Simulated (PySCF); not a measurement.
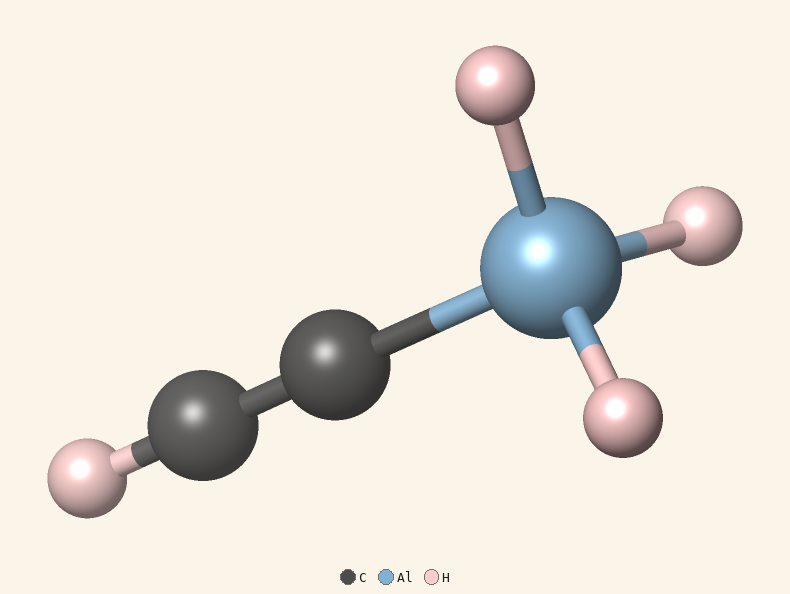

State: charge −1, singlet. Computed geometry: PBE0-D3(BJ)/def2-SVP optimisation. No frequency run is at hand to confirm it as a minimum. Properties computed with ωB97X-D/def2-SVPD, gas phase (PySCF 2.14.0).

Predict the main results.

The species is C₂H₄Al⁻ (`C#[C][AlH3-]`).
- HOMO energy (Kohn–Sham orbital): −4.39 eV
- mean static polarisability: 69.9 bohr³

Timing: the TDDFT wB97X-D/def2-SVPD run behind this (7 atoms in its input) took 32 s of wall time on one thread (processor not recorded).
